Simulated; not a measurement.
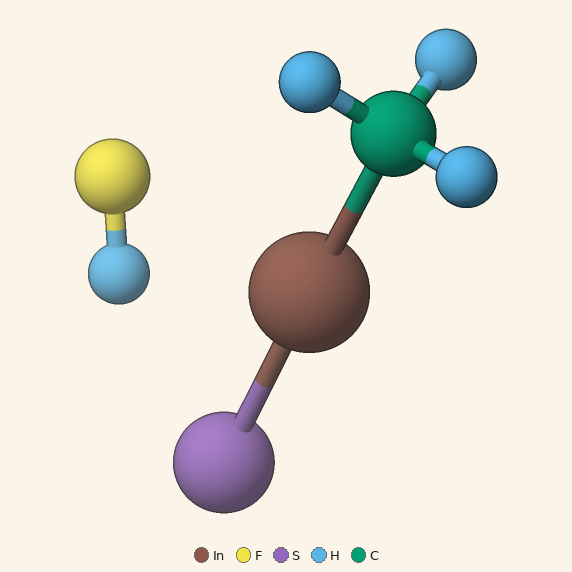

Computed geometry: PBE0-D4/def2-TZVP optimisation. Level of theory: RKS PBE0-D4/def2-TZVP, core potentials on In.

What is the dipole moment?

Answer. 5.02 D.

Give the dispersion correction at this level.

Answer. −12.9 kJ/mol.

Timing: the PBE0-D4/def2-TZVP run behind this (8 atoms in its input) needed 24 s on 4 threads of Arm Neoverse V2. The host was shared, so the time is rough. The program was a development build.
